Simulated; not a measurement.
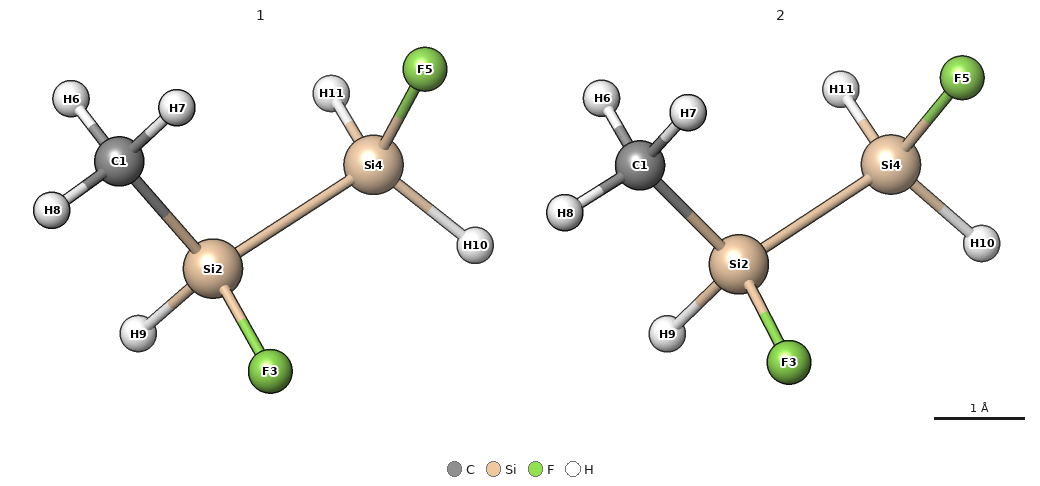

Two geometries of CH₆F₂Si₂ (coarse preliminary run), drawn at one scale. One is the start of a relaxation, the other its converged end. Style: ball-and-stick. Shown at a tilt.

All numbers below come from RKS PBE-D4/def2-SVP. Settings: force threshold 0.03 eV/Å; at most 200 steps.

Which one is relaxed?

Answer. Structure 1 is the relaxed one. The start comes from a force field. The energy falls by 14.2 kJ/mol in 8 geometry steps. The largest force component goes from 1.5 to 0.029 eV/Å. The atom that moves furthest after the best rigid fit is H10 (0.23 Å). Largest moves by element: H 0.23 Å, F 0.21 Å, Si 0.09 Å, C 0.07 Å. Near-neighbour distances that change, for instance: Si2–Si4 2.271 → 2.357 Å, C1–Si2 1.803 → 1.877 Å, Si4–H10 1.478 → 1.505 Å, Si2–H9 1.489 → 1.508 Å. Bond angles that change, for instance: F3–Si2–Si4 111.9° → 107.9°, Si2–Si4–F5 110.3° → 106.6°, C1–Si2–F3 106.1° → 109.2°. The run took 5.5 s on 4 threads of Intel Xeon 6975P-C, with other jobs on the host.
